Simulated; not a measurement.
# Hf4N: the cost of one run

Program: an electronic-structure code. Level of theory: DFT PBE, scalar-relativistic, plane waves, PAW, unless a step names another level. These are calculated values, not measurements.

1 further run of the same task is left out (it didn't finish). Runs told in other sessions of the task aren't counted.

### 1 The system as given

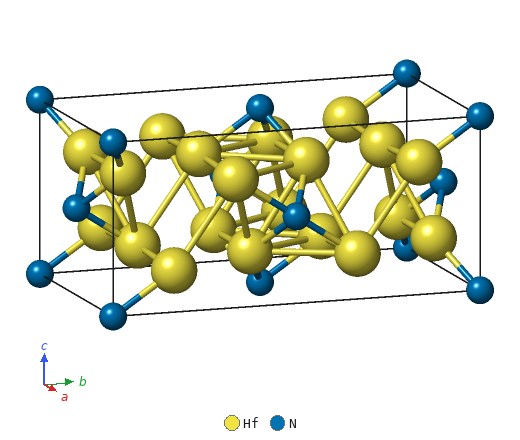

Start, viewed slightly off an axis; hafnium yellow, nitrogen blue. Atoms on the faces are drawn again on the opposite ones. The cell drawn here is the conventional one.

As a file:

```
Hf N
1.0
     3.20809   -5.64021    0.00000
     3.20809    5.64021    0.00000
     0.00000    0.00000    5.15902
Hf N
8 2
Direct
  0.33385 0.66615 0.26093
  0.66615 0.33385 0.73907
  0.83385 0.16615 0.23907
  0.16615 0.83385 0.76093
  0.17353 0.32647 0.75000
  0.67353 0.82647 0.75000
  0.32647 0.17353 0.25000
  0.82647 0.67353 0.25000
  0.50000 0.50000 0.50000
  0.00000 0.00000 0.00000
```

It came out lowest among 28 distinct ends of the trial cells. At a tolerance of 0.05 Å it has space group Cmce (No. 64).

### 2 Tight relaxation for the response runs, on the response runs' mesh and smearing

Input file input.yaml:

```yaml
crystal:
  lattice:
    - [3.2080897561, -5.6402138569, 0.0]
    - [3.2080897561, 5.6402138569, 0.0]
    - [0.0, 0.0, 5.1590212837]
  atoms:
    - { symbol: Hf, position: [0.3338505968, 0.6661494032, 0.2609331209] }
    - { symbol: Hf, position: [0.6661494032, 0.3338505968, 0.7390668791] }
    - { symbol: Hf, position: [0.8338505968, 0.1661494032, 0.2390668791] }
    - { symbol: Hf, position: [0.1661494032, 0.8338505968, 0.7609331209] }
    - { symbol: Hf, position: [0.1735322635, 0.3264677365, 0.75] }
    - { symbol: Hf, position: [0.6735322635, 0.8264677365, 0.75] }
    - { symbol: Hf, position: [0.3264677365, 0.1735322635, 0.25] }
    - { symbol: Hf, position: [0.8264677365, 0.6735322635, 0.25] }
    - { symbol: "N", position: [0.5, 0.5, 0.5] }
    - { symbol: "N", position: [0.0, 0.0, 0.0] }
basis:
  ecutwfc: 420
kpoints:
  mp_grid: { grid: [6, 6, 6] }
hamiltonian:
  xc: pbe
scf:
  occupations: { method: gaussian, width: 0.1 }
output:
  forces: true
  stress: true
  eigenvalues: true
relax:
  adjacent_minimum: "off"
  f_tol: 0.001
  max_steps: 60
  cell: { stress_tol: 0.01 }
```

On the command line:

```console
$ dft run input.yaml --threads 3 --pin off --max-ram 7680MiB --backend cpu --events-out ev --progress --plain --runs-dir out
```

Q: Estimate wall time and peak memory on 3 threads of AMD EPYC 9R45 (Zen 5), shared host.

About 50 s, with a peak of 1.4 GiB.
